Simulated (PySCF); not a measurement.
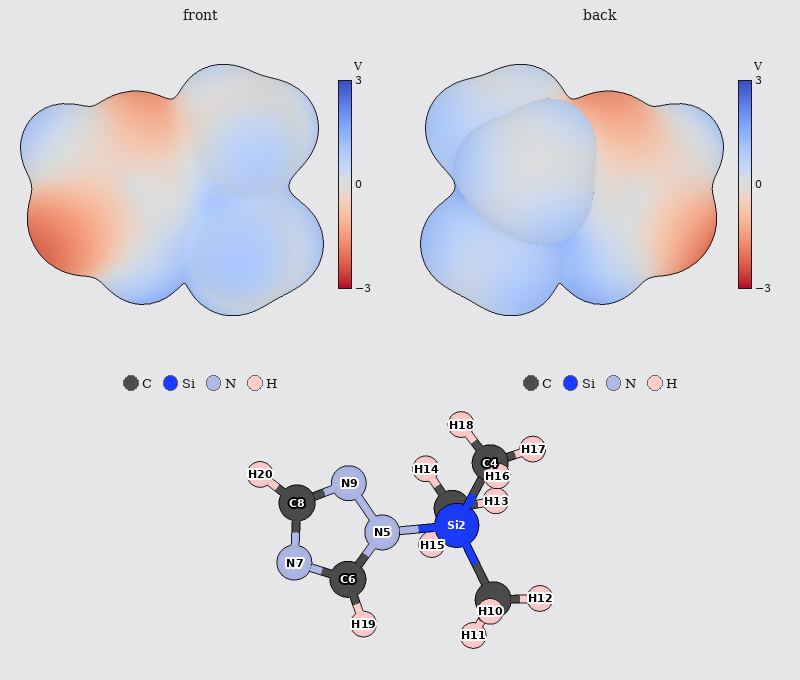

Figure 1: C₅H₁₁N₃Si (SMILES C[Si](C)(C)n1cncn1). The molecular electrostatic potential painted on the density surface at 0.002 e/bohr³, seen from the front and from behind; the colour scale runs from red (negative) to blue (positive). The bare structure is drawn below in the same view.

Geometry: GFN2-xTB.

The calculation used PBE0/pcSseg-1, SCF density, gas phase, non-relativistic in PySCF.

```xyz
20

C    -1.4799   -0.9800   -1.3145
Si   -0.6888    0.1857   -0.0357
C    -1.3691   -0.0871    1.7191
C    -0.7273    2.0023   -0.5842
N     1.0313   -0.2646    0.0278
C     1.7209   -1.3444   -0.3883
N     2.9872   -1.2469   -0.0789
C     3.0521   -0.0541    0.5528
N     1.9035    0.5632    0.6382
H    -0.9893   -0.9022   -2.2807
H    -1.4347   -2.0192   -1.0021
H    -2.5263   -0.7320   -1.4598
H    -2.4090    0.2147    1.7941
H    -0.8019    0.4904    2.4436
H    -1.3069   -1.1323    2.0110
H    -0.4496    2.1090   -1.6292
H    -1.7169    2.4304   -0.4603
H    -0.0299    2.5925    0.0025
H     1.2667   -2.1631   -0.9060
H     3.9629    0.3480    0.9476
```

Question: Which sites attract a positive test charge, and which a negative one?

Answer: A positive charge is drawn to the negative regions and a negative charge to the positive ones. The most negative region (about −2.0 V) lies over N7, the most positive (about +1.4 V) over Si2 and H19. N7 is a likely acceptor of a hydrogen bond.

Question: What dipole moment does the calculation give?

Answer: Its dipole moment is 3.64 D.

Run time: the PBE0/pcSseg-1 NMR shielding run behind this (20 atoms in its input) needed 2.4 min of wall time on one thread (processor not recorded).
